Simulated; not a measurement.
# Single-point calculation of WF2

WF2 (6 atoms in the cell), computed with DFT, r2SCAN, paw_fr, spin-orbit coupling.

The structure is a generated one, with these elements put on the sites of a known structure type; it need not be a known phase. Figures and captions count atoms from 1; the log counts them from 0 in places.

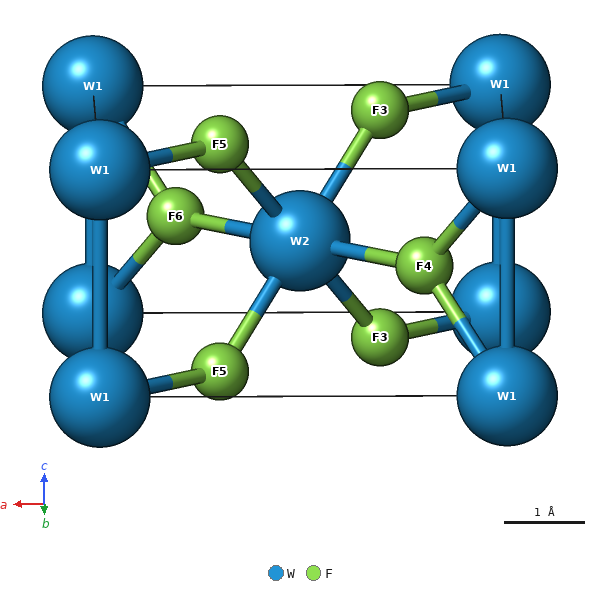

The structure as given in the input (ball-and-stick view of the cell of the calculation, seen at an oblique angle; atoms are numbered from 1 in the order of the input). Near neighbours in the crystal (not all of them lie inside the picture): W has 6 F at 2.07 to 2.18 Å and 2 W at 2.93 Å; F has 3 W at 2.07 to 2.18 Å.

**Input**
```yaml
crystal:
  lattice:
    - [5.148097, 0.0, 0.0]
    - [0.0, 5.148097, 0.0]
    - [0.0, 0.0, 2.934203]
  atoms:
    - { symbol: W, position: [0.0, 0.0, 0.0] }
    - { symbol: W, position: [0.5, 0.5, 0.5] }
    - { symbol: F, position: [0.3, 0.3, 0.0] }
    - { symbol: F, position: [0.2, 0.8, 0.5] }
    - { symbol: F, position: [0.7, 0.7, 0.0] }
    - { symbol: F, position: [0.8, 0.2, 0.5] }
  symmetry: { tolerance: 0.0003 }
kpoints:
  mp_grid: { grid: [4, 4, 6], shift: [0, 0, 0] }
magnetization:
  noncollinear: true
  spin_orbit: true
scf:
  occupations: { method: fermi_dirac }
  initial_density: { chi_scale: 0.0 }
hamiltonian:
  pseudopotentials: { kind: paw_fr }
  xc: r2scan
basis:
  ecutwfc: 500
output:
  forces: true
  stress: true
  eigenvalues: true
  write_density: true
  write_potential: true
  elf: true
  volumetric_format: npy
accuracy: low
```

Launch command:
```bash
dft run input.yaml --threads 1 --pin off --max-ram 2560MiB --backend cpu --events-out ev --progress --plain --runs-dir out
```

**Output**
```
settings of this run that can trade accuracy for cost: accuracy: low. Do not mix this run's numbers with those of runs without the same settings; the input reference describes each key
Engine: dft, x86_64-unknown-linux-gnu
Pseudopotentials: kind: paw_fr
Pseudopotential: W, paw_fr, valence charge 14, recommended cutoff 500 eV (meta_gga), W.paw#standard-fr
Pseudopotential: F, paw_fr, valence charge 7, recommended cutoff 500 eV (meta_gga), F.paw#standard-fr
Functional definition: r2SCAN
  parameter k0 = 0.174
  parameter k1 = 0.065
  parameter a1 = 4.9479
  exchange = r2scan_x(k0 = k0, k1 = k1, a1 = a1)
  correlation = r2scan_c
non-collinear run that drives no moment, with spin-orbit: no starting moment large enough to seed its density (crystal.atoms[].spin), no starting occupations that ask for one, no magnetisation constraint and no magnetic field, so the semilocal B_xc is pinned to zero
Crystal: 6 atoms, lattice volume = 77.765 Å³
Basis set: ecut = 500 eV, 1999 PW (Γ), exchange–correlation on 120×120×72 points (27 copies of the dense FFT grid, shifted against one another)
Bands: 68, of which v1, the nominal top of the filled ones, is band 56 counted from 1 (55 counted from 0)
Symmetry: 16 space group operations + 16 with time reversal
Magnetic group: BNS 136.496 (UNI 1156), of the structure as read, at distance tolerance 1.3e-3 Å
k-points: 24 of 96
Projection manifold: j_resolved (fully-relativistic pseudo-atomic orbitals)
Non-local potential: W, projectors of the file, l = 0: 3, l = 1: 4, l = 2: 4, l = 3: 2
Non-local potential: F, projectors of the file, l = 0: 2, l = 1: 4, l = 2: 2
PAW form: soft (Blöchl's): semilocal exchange-correlation on the pseudo side does not see the compensation charge
PAW frozen core: W, regenerated for the run's functional (the file was generated under x = pbe(κ = 0.804, μ = 0.2195149727645171), c = pbe(β = 0.06672455060314922))
PAW frozen core: F, regenerated for the run's functional (the file was generated under x = pbe(κ = 0.804, μ = 0.2195149727645171), c = pbe(β = 0.06672455060314922))
PAW one-centre angular grid: W, 590 points (default); XC on 160 Gauss nodes
PAW one-centre angular grid: F, 302 points (default); XC on 160 Gauss nodes
Initial density: superposition of atomic densities (chi_scale 0, normalization cell)
Initial wavefunctions: pseudopotential atomic-orbital guess
Functional: x = r2scan, c = r2scan; τ floored in thin density (d = 2e-4 eV/Å³)
SCF iter   1: F=—  HF=-23978.227806 eV  |F-HF|=—  |Δ(HF+E_count)|=         —  Δρ=9.74e-2  dr2=4.41e0  dr2_τ=1.46e-1  dr2_m=0.00e0 (ungated)  ethr=3.10e-3  |M|=0.00e0 ∫|m|=0.00e0 μB  |m|>n=0.0e0 m-floor=0.0e0 τ_xc=0.0e0  β_m=0.30  ⟨swp⟩=6.0  Hψ=3737  notcnv=0
preconditioner: auto → Kerker (q_TF=auto, 2.583 Å⁻¹)  [metal: Δε(μ)=0.032 eV  Ē_g=10.151 eV  σ=0.100 eV  W_gap=0.08  n_scr=22 (ndim 8)  ℏωp=23.8 eV  f_vac=0.039  D(μ)=5.79/eV (n_scr^D=70)]
spin=Noncollinear: Kerker preconditioning applied to the charge; magnetization (m_x, m_y, m_z) channels mix plain (no charge-response kernel on spin).
SCF iter   2: F=—  HF=-23978.006975 eV  |F-HF|=—  |Δ(HF+E_count)|=   2.21e-1  Δρ=6.10e-2  dr2=1.68e0  dr2_τ=2.82e-2  dr2_m=0.00e0 (ungated)  ethr=3.10e-3  |M|=0.00e0 ∫|m|=0.00e0 μB  |m|>n=0.0e0 m-floor=0.0e0 τ_xc=0.0e0  β_m=0.50  ⟨swp⟩=2.3  Hψ=1429  notcnv=0
SCF iter   3: F=—  HF=-23977.994845 eV  |F-HF|=—  |Δ(HF+E_count)|=   1.21e-2  Δρ=2.13e-2  dr2=2.52e-1  dr2_τ=4.13e-3  dr2_m=0.00e0 (ungated)  ethr=3.00e-3  |M|=0.00e0 ∫|m|=0.00e0 μB  |m|>n=0.0e0 m-floor=0.0e0 τ_xc=0.0e0  β_m=0.75  ⟨swp⟩=2.0  Hψ=1345  notcnv=0
SCF iter   4: F=—  HF=-23977.996240 eV  |F-HF|=—  |Δ(HF+E_count)|=   1.40e-3  Δρ=4.33e-3  dr2=2.12e-2  dr2_τ=3.34e-4  dr2_m=0.00e0 (ungated)  ethr=4.49e-4  |M|=0.00e0 ∫|m|=0.00e0 μB  |m|>n=0.0e0 m-floor=0.0e0 τ_xc=0.0e0  β_m=0.87  ⟨swp⟩=3.3  Hψ=1575  notcnv=0
SCF iter   5: F=—  HF=-23977.997987 eV  |F-HF|=—  |Δ(HF+E_count)|=   1.75e-3  Δρ=1.87e-3  dr2=3.52e-3  dr2_τ=8.68e-5  dr2_m=0.00e0 (ungated)  ethr=3.79e-5  |M|=0.00e0 ∫|m|=0.00e0 μB  |m|>n=0.0e0 m-floor=0.0e0 τ_xc=0.0e0  β_m=0.92  ⟨swp⟩=2.2  Hψ=1317  notcnv=0
SCF iter   6: F=—  HF=-23977.998400 eV  |F-HF|=—  |Δ(HF+E_count)|=   4.13e-4  Δρ=5.94e-4  dr2=3.05e-4  dr2_τ=4.31e-6  dr2_m=0.00e0 (ungated)  ethr=6.29e-6  |M|=0.00e0 ∫|m|=0.00e0 μB  |m|>n=0.0e0 m-floor=0.0e0 τ_xc=0.0e0  β_m=0.96  ⟨swp⟩=2.1  Hψ=972  notcnv=0
SCF iter   7: F=—  HF=-23977.998542 eV  |F-HF|=—  |Δ(HF+E_count)|=   1.42e-4  Δρ=1.59e-4  dr2=1.81e-5  dr2_τ=5.83e-7  dr2_m=0.00e0 (ungated)  ethr=5.45e-7  |M|=0.00e0 ∫|m|=0.00e0 μB  |m|>n=0.0e0 m-floor=0.0e0 τ_xc=0.0e0  β_m=0.98  ⟨swp⟩=3.0  Hψ=1469  notcnv=0
SCF iter   8: F=—  HF=-23977.998512 eV  |F-HF|=—  |Δ(HF+E_count)|=   2.99e-5  Δρ=4.69e-5  dr2=1.46e-6  dr2_τ=2.79e-8  dr2_m=0.00e0 (ungated)  ethr=3.24e-8  |M|=0.00e0 ∫|m|=0.00e0 μB  |m|>n=0.0e0 m-floor=0.0e0 τ_xc=0.0e0  β_m=0.99  ⟨swp⟩=2.4  Hψ=1323  notcnv=0
SCF iter   9: F=-23977.998513 eV  HF=-23977.998513 eV  |F-HF|=3.18e-8  |Δ(HF+E_count)|=   7.80e-7  Δρ=7.54e-6  dr2=2.49e-8  dr2_τ=1.23e-9  dr2_m=0.00e0 (ungated)  ethr=1.79e-10  |M|=0.00e0 ∫|m|=0.00e0 μB  |m|>n=0.0e0 m-floor=0.0e0 τ_xc=0.0e0  ⟨swp⟩=7.8  Hψ=6057  notcnv=0
SCF 1 converged in 9 iterations: F = -23977.998513 eV  dr2 = 2.49e-8
  greatest PAW one-centre occupation: 0.999 electrons in one spin orbital (limit 2), on the W atom at site 0 (counted from 0), in its partial waves of l = 0
SCF converged after 9 iterations
Magnetization: |M| = 0.0000 μB,  M = (+0.0000, +0.0000, +0.0000) μB
Absolute magnetization: 0.0000 μB (∫|m|)
  site 0: m = (+0.0000, +0.0000, +0.0000) μB, |m| = 0.0000 μB  (R = 0.85 Å)
  site 1: m = (+0.0000, +0.0000, +0.0000) μB, |m| = 0.0000 μB  (R = 0.85 Å)
  site 2: m = (+0.0000, +0.0000, +0.0000) μB, |m| = 0.0000 μB  (R = 0.85 Å)
  site 3: m = (+0.0000, +0.0000, +0.0000) μB, |m| = 0.0000 μB  (R = 0.85 Å)
  site 4: m = (+0.0000, +0.0000, +0.0000) μB, |m| = 0.0000 μB  (R = 0.85 Å)
  site 5: m = (+0.0000, +0.0000, +0.0000) μB, |m| = 0.0000 μB  (R = 0.85 Å)
Free energy (F): -23977.998513 eV
Harris-Foulkes:  -23977.998513 eV  (|F-HF|=3.18e-8)
Internal energy: -23977.828010 eV  (E = F + TS)
E sigma→0 (E₀):  -23977.913261 eV
Entropy (-TS):   -0.170503 eV (-28.417 meV/atom)
Fermi energy:    13.076869 eV
--- Per-component energies (eV) ---
  E_band       = -550.492283
  E_kinetic    = 1747.542900
  E_local      = -4396.169000  (includes V_loc(G=0)·N_el)
  E_nonlocal   = 296.120581
  E_hartree    = 1633.060313
  E_xc         = -809.627561
  E_vxc        = -974.648369  (∫ρ·V_xc dr)
  E_paw        = -17947.274852  (= ΣΔE_a)
  E_vpaw       = -548.156038  (= ΣTr[D̂ρ^β])
  E_aug_tail   = 0.004231  (compensation charges beyond the density's cutoff)
  E_vtau       = 58.695837  (kinetic-family band-sum trace: ∫τ·v_τ [+ j·A + Jᵃ·Aᵃ] dr)
  E_ewald      = -4500.138253
  E_core_change = -1.346368  (= ΣΔE_core)
  E_smearing   = -0.170503  (= −TS)
  E_closure    = -0.000000  (closes the sum)
  Σ components = -23977.998513   (vs F -23977.998513, Δ=0.00e0)
--- Forces (eV/Å), atoms counted from 1 ---
  atom   1  W      0.00000000    -0.00000000     0.00000000
  atom   2  W      0.00000000     0.00000000     0.00000000
  atom   3  F     -1.77018478    -1.77018478     0.00000000
  atom   4  F      1.77018478    -1.77018478     0.00000000
  atom   5  F      1.77018478     1.77018478     0.00000000
  atom   6  F     -1.77018478     1.77018478     0.00000000
  max |Σ_I F_I| component: 8.88e-16 eV/Å
--- Stress (GPa, compression-positive) ---
       17.040180       0.000000       0.000000
        0.000000      17.040180       0.000000
        0.000000       0.000000      -4.255054
  P = ⅓ Tr σ = 9.9418 GPa (99.418 kbar)
--- Band table (eV; the first three rows and the last of 24) ---
  k-point 0: bands = ["-63.5293", "-63.5293", "-63.5271", "-63.5271", "-34.3676", "-34.3676", "-34.3368", "-34.3368", "-25.0403", "-25.0403", "-24.8850", "-24.8850", "-24.6266", "-24.6266", "-24.6082", "-24.6082", "-16.7036", "-16.7036", "-16.3797", "-16.3797", "-15.9364", "-15.9364", "-15.7158", "-15.7158", "0.8167", "0.8167", "1.4381", "1.4381", "2.2890", "2.2890", "2.7684", "2.7684", "2.7814", "2.7814", "3.0245", "3.0245", "3.2210", "3.2210", "3.8062", "3.8062", "4.1631", "4.1631", "4.2412", "4.2412", "4.2524", "4.2524", "4.6487", "4.6487", "10.4675", "10.4675", "10.6479", "10.6479", "12.2154", "12.2154", "12.4533", "12.4533", "13.4940", "13.4940", "13.5188", "13.5188", "13.9223", "13.9223", "14.4764", "14.4764", "16.7081", "16.7081", "16.9254", "16.9254"]
  k-point 1: bands = ["-63.5216", "-63.5216", "-63.5197", "-63.5197", "-34.3874", "-34.3874", "-34.3611", "-34.3611", "-25.0034", "-25.0034", "-24.9409", "-24.9409", "-24.7389", "-24.7389", "-24.6771", "-24.6771", "-16.5134", "-16.5134", "-16.2639", "-16.2639", "-16.0054", "-16.0054", "-15.8409", "-15.8409", "1.2142", "1.2142", "1.7156", "1.7156", "2.3381", "2.3381", "2.3441", "2.3441", "2.5206", "2.5206", "3.2565", "3.2565", "3.3999", "3.3999", "3.5910", "3.5910", "3.6253", "3.6253", "4.0791", "4.0791", "4.1024", "4.1024", "4.6172", "4.6172", "11.1592", "11.1592", "11.4110", "11.4110", "12.3438", "12.3438", "12.8611", "12.8611", "12.8636", "12.8636", "13.0539", "13.0539", "13.5804", "13.5804", "14.8574", "14.8574", "16.5134", "16.5134", "16.7151", "16.7151"]
  k-point 2: bands = ["-63.5060", "-63.5060", "-63.5049", "-63.5049", "-34.4272", "-34.4272", "-34.4125", "-34.4125", "-25.1395", "-25.1395", "-25.1066", "-25.1066", "-24.7877", "-24.7877", "-24.6769", "-24.6769", "-16.2545", "-16.2545", "-16.1330", "-16.1330", "-16.1076", "-16.1076", "-15.9413", "-15.9413", "1.9732", "1.9732", "2.1220", "2.1220", "2.1647", "2.1647", "2.2397", "2.2397", "2.3716", "2.3716", "2.5976", "2.5976", "3.1312", "3.1312", "3.3296", "3.3296", "3.4487", "3.4487", "3.9131", "3.9131", "3.9545", "3.9545", "4.4117", "4.4117", "11.9265", "11.9265", "12.0637", "12.0637", "12.2808", "12.2808", "12.8956", "12.8956", "13.0756", "13.0756", "13.5551", "13.5551", "14.5525", "14.5525", "15.5690", "15.5690", "16.5384", "16.5384", "16.6519", "16.6519"]
  k-point 23: bands = ["-63.4978", "-63.4978", "-63.4978", "-63.4978", "-34.4435", "-34.4435", "-34.4435", "-34.4435", "-25.2351", "-25.2351", "-25.2351", "-25.2351", "-24.6972", "-24.6972", "-24.6972", "-24.6972", "-16.2961", "-16.2961", "-16.2961", "-16.2961", "-15.8809", "-15.8809", "-15.8809", "-15.8809", "1.7887", "1.7887", "1.7887", "1.7887", "2.3529", "2.3529", "2.3529", "2.3529", "2.5300", "2.5300", "2.5300", "2.5300", "2.7090", "2.7090", "2.7090", "2.7090", "4.1546", "4.1546", "4.1546", "4.1546", "4.2025", "4.2025", "4.2025", "4.2025", "11.7444", "11.7444", "11.7444", "11.7444", "12.4370", "12.4370", "12.4370", "12.4370", "14.8105", "14.8105", "14.8105", "14.8105", "15.9735", "15.9735", "15.9735", "15.9735", "16.3592", "16.3592", "16.3592", "16.3592"]
settings of this run that can trade accuracy for cost: accuracy: low. Do not mix this run's numbers with those of runs without the same settings; the input reference describes each key
```

**File rho_z.tsv**
```
# z_ang	rho[e/angstrom^3]	m_x[e/angstrom^3]	m_y[e/angstrom^3]	m_z[e/angstrom^3]	m_norm[e/angstrom^3]
# format = dft-planar-average/11
# lattice	5.148097000	0.000000000	0.000000000
# lattice	0.000000000	5.148097000	0.000000000
# lattice	0.000000000	0.000000000	2.934203000
# sites	6
# site	74	0.000000000	0.000000000	0.000000000
# site	74	2.574048500	2.574048500	1.467101500
# site	9	1.544429100	1.544429100	0.000000000
# site	9	1.029619400	4.118477600	1.467101500
# site	9	3.603667900	3.603667900	0.000000000
# site	9	4.118477600	1.029619400	1.467101500
0.000000	1.089248e0	0.000000e0	0.000000e0	0.000000e0	0.000000e0
0.122258	1.034759e0	0.000000e0	0.000000e0	0.000000e0	0.000000e0
0.244517	8.903558e-1	0.000000e0	0.000000e0	0.000000e0	0.000000e0
0.366775	7.046563e-1	0.000000e0	0.000000e0	0.000000e0	0.000000e0
0.489034	5.342373e-1	0.000000e0	0.000000e0	0.000000e0	0.000000e0
0.611292	4.209424e-1	0.000000e0	0.000000e0	0.000000e0	0.000000e0
0.733551	3.822814e-1	0.000000e0	0.000000e0	0.000000e0	0.000000e0
0.855809	4.209424e-1	0.000000e0	0.000000e0	0.000000e0	0.000000e0
0.978068	5.342373e-1	0.000000e0	0.000000e0	0.000000e0	0.000000e0
1.100326	7.046563e-1	0.000000e0	0.000000e0	0.000000e0	0.000000e0
1.222585	8.903558e-1	0.000000e0	0.000000e0	0.000000e0	0.000000e0
1.344843	1.034759e0	0.000000e0	0.000000e0	0.000000e0	0.000000e0
1.467102	1.089248e0	0.000000e0	0.000000e0	0.000000e0	0.000000e0
1.589360	1.034759e0	0.000000e0	0.000000e0	0.000000e0	0.000000e0
1.711618	8.903558e-1	0.000000e0	0.000000e0	0.000000e0	0.000000e0
1.833877	7.046563e-1	0.000000e0	0.000000e0	0.000000e0	0.000000e0
1.956135	5.342373e-1	0.000000e0	0.000000e0	0.000000e0	0.000000e0
2.078394	4.209424e-1	0.000000e0	0.000000e0	0.000000e0	0.000000e0
2.200652	3.822814e-1	0.000000e0	0.000000e0	0.000000e0	0.000000e0
2.322911	4.209424e-1	0.000000e0	0.000000e0	0.000000e0	0.000000e0
2.445169	5.342373e-1	0.000000e0	0.000000e0	0.000000e0	0.000000e0
2.567428	7.046563e-1	0.000000e0	0.000000e0	0.000000e0	0.000000e0
2.689686	8.903558e-1	0.000000e0	0.000000e0	0.000000e0	0.000000e0
2.811945	1.034759e0	0.000000e0	0.000000e0	0.000000e0	0.000000e0
```

**File v_z.tsv**
```
# z_ang	v_es[eV]	v_tot[eV]	b_x[eV]	b_y[eV]	b_z[eV]
# format = dft-planar-average/11
# xc	r2scan
# density_cutoff_ev	2000
# datasets	W=:simpson_from_first_knot:soft:shift=0	F=:simpson_from_first_knot:soft:shift=0
# lattice	5.148097000	0.000000000	0.000000000
# lattice	0.000000000	5.148097000	0.000000000
# lattice	0.000000000	0.000000000	2.934203000
# sites	6
# site	74	0.000000000	0.000000000	0.000000000
# site	74	2.574048500	2.574048500	1.467101500
# site	9	1.544429100	1.544429100	0.000000000
# site	9	1.029619400	4.118477600	1.467101500
# site	9	3.603667900	3.603667900	0.000000000
# site	9	4.118477600	1.029619400	1.467101500
0.000000	2.812129e0	-9.585247e0	0.000000e0	0.000000e0	0.000000e0
0.122258	3.064962e0	-9.227278e0	0.000000e0	0.000000e0	0.000000e0
0.244517	3.830799e0	-8.170137e0	0.000000e0	0.000000e0	0.000000e0
0.366775	5.023550e0	-6.459805e0	0.000000e0	0.000000e0	0.000000e0
0.489034	6.393668e0	-4.437571e0	0.000000e0	0.000000e0	0.000000e0
0.611292	7.650176e0	-2.693901e0	0.000000e0	0.000000e0	0.000000e0
0.733551	8.245439e0	-1.932179e0	0.000000e0	0.000000e0	0.000000e0
0.855809	7.650176e0	-2.693901e0	0.000000e0	0.000000e0	0.000000e0
0.978068	6.393668e0	-4.437571e0	0.000000e0	0.000000e0	0.000000e0
1.100326	5.023550e0	-6.459805e0	0.000000e0	0.000000e0	0.000000e0
1.222585	3.830799e0	-8.170137e0	0.000000e0	0.000000e0	0.000000e0
1.344843	3.064962e0	-9.227278e0	0.000000e0	0.000000e0	0.000000e0
1.467102	2.812129e0	-9.585247e0	0.000000e0	0.000000e0	0.000000e0
1.589360	3.064962e0	-9.227278e0	0.000000e0	0.000000e0	0.000000e0
1.711618	3.830799e0	-8.170137e0	0.000000e0	0.000000e0	0.000000e0
1.833877	5.023550e0	-6.459805e0	0.000000e0	0.000000e0	0.000000e0
1.956135	6.393668e0	-4.437571e0	0.000000e0	0.000000e0	0.000000e0
2.078394	7.650176e0	-2.693901e0	0.000000e0	0.000000e0	0.000000e0
2.200652	8.245439e0	-1.932179e0	0.000000e0	0.000000e0	0.000000e0
2.322911	7.650176e0	-2.693901e0	0.000000e0	0.000000e0	0.000000e0
2.445169	6.393668e0	-4.437571e0	0.000000e0	0.000000e0	0.000000e0
2.567428	5.023550e0	-6.459805e0	0.000000e0	0.000000e0	0.000000e0
2.689686	3.830799e0	-8.170137e0	0.000000e0	0.000000e0	0.000000e0
2.811945	3.064962e0	-9.227278e0	0.000000e0	0.000000e0	0.000000e0
```

**Summary**

| quantity | value |
| --- | --- |
| outcome | converged |
| space group (tolerance 0.01 Å) | P4₂/mnm (136) |
| electrons treated | 56 |
| free energy | −23977.9985 eV |
| Fermi energy | 13.077 eV |
| net moment of the cell | 0.00 μB |
| integrated absolute moment | 0.00 μB |
| pressure | 9.94 GPa |
| largest force (length of the vector) | 2.503 eV/Å |
| hardware | 1 thread of Intel Xeon (Granite Rapids), 64 GiB of memory available, shared host |
| wall time | 27 s |
| peak memory | 0.76 GiB |

**Notes**

Settings chosen away from the usual ones: hamiltonian.pseudopotentials set to {"kind": "paw_fr"} (from {"kind": "paw"}); magnetization set to {"noncollinear": true, "spin_orbit": true} (from {"spin_polarized": false}); accuracy set to low; scf.initial_density.chi_scale set to 0.0. These settings are looser than, or depart from, a standard set-up, so the numbers are not reference values for this system. The input asks for low accuracy.
